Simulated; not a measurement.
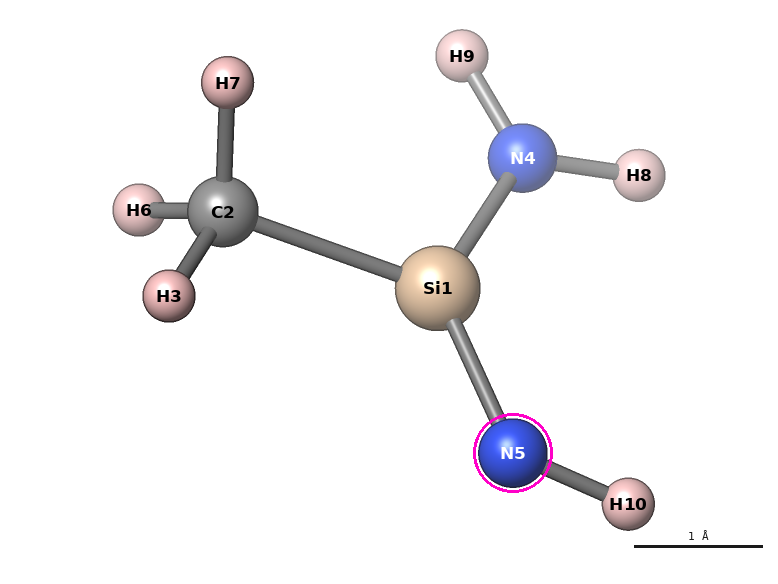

Orthographic view. Atoms fade into the background with distance from the viewer. The geometry was computed by an optimisation with PBE0-D4/def2-TZVP.

Question: Name the neighbours of the circled atom.

Answer: The circled atom is N5; it is bonded to Si1, H10.

Question: Of Si1 and N4, which is nearer the viewer?

Answer: Si1; the bond to N4 points away from the viewer, so it looks shorter than its 1.69 Å.

Question: What is the shortest path along bonds from the circled atom to H3?

Answer: N5–Si1–C2–H3, 3 bonds; through space the two are 3.02 Å apart.

Run time: the PBE0-D4/def2-TZVP relaxation behind this (10 atoms in its input) needed 9 s of wall time on 4 threads of Arm Neoverse V1. The host was shared with other jobs. The program was a development build.
